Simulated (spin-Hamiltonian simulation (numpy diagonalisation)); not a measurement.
# Simulated EPR of a phosphorus-centred radical

A spin Hamiltonian for a phosphorus-centred radical, solved numerically at 9.6 GHz and averaged over a powder, gives this EPR spectrum. It is a simulation with set parameters, not a fit to a sample.

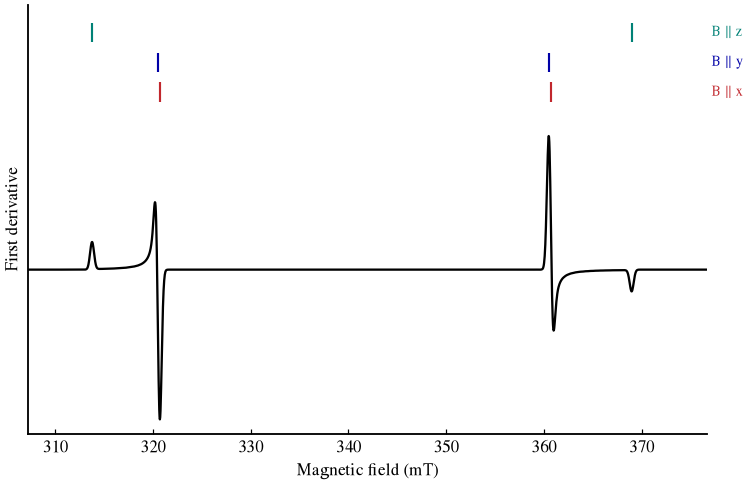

Parameters: spin S = 1/2; g = 2.0032, 2.0045 and 2.0024 along x, y and z; A⊥(³¹P) = 1117 MHz and A∥(³¹P) = 1543 MHz; line width 0.4 mT from peak to peak.

The marks above the curve show where single crystallites absorb with the field along the named axis, the nucleus included. The ³¹P nucleus (spin 1/2) splits the signal into two. The widest comb belongs to crystallites whose z axis lies along the field: 313.8 to 369.0 mT in steps of 55.24 mT. With g = 2.002, g μ_B ΔB/h is 1548 MHz, near the |A| of 1543 MHz that was put in; the two agree exactly only for couplings that are small beside the microwave quantum.
